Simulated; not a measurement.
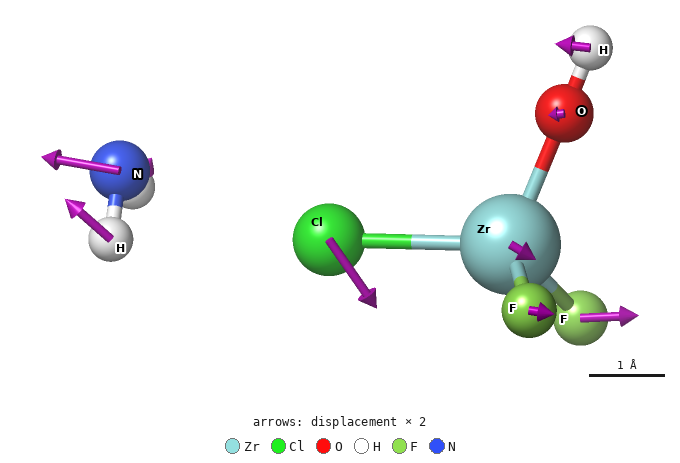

This is a relaxation of ZrNH3OClF2 (multiplicity 2). The starting structure is drawn; purple arrows show the displacements, magnified 2 times. The two geometries are superimposed by the best rigid fit.

A ball-and-stick model, seen from a free direction.

The run was meant to prepare an end point of a later path (reaction) calculation, from a guessed geometry; whether the relaxed structure still is that end point isn't judged here.

Level of theory: UHF/def2-SVP. (collinear spin; force threshold 0.03 eV/Å; at most 50 steps)

Question: What happened in the run?

Answer: The energy falls by 16.0 kJ/mol in 15 accepted moves (17 points after the start). The largest force component goes from 1.5 to 0.023 eV/Å. The line search rejected the trial steps at points 8, 12 of the run, counted from 0. The forces were under the threshold at step 6 (counted from 0), but the run went on from there. The largest move after the best rigid fit is that of the Cl atom, 0.58 Å. Largest moves by element: Cl 0.58 Å, N 0.57 Å, H 0.42 Å, F 0.40 Å, Zr 0.20 Å, O 0.11 Å. Among the contacts that change: Cl–Zr 2.484 → 2.395 Å. Cost: 38 s on 4 threads of Arm Neoverse V1, with other jobs on the host, peak memory 0.39 GiB.

Limits of the set-up: the start holds two separate molecules, 2.9 Å apart at their closest, whose relative position is a soft coordinate and is computed without a dispersion correction; Hartree-Fock leaves out electron correlation.
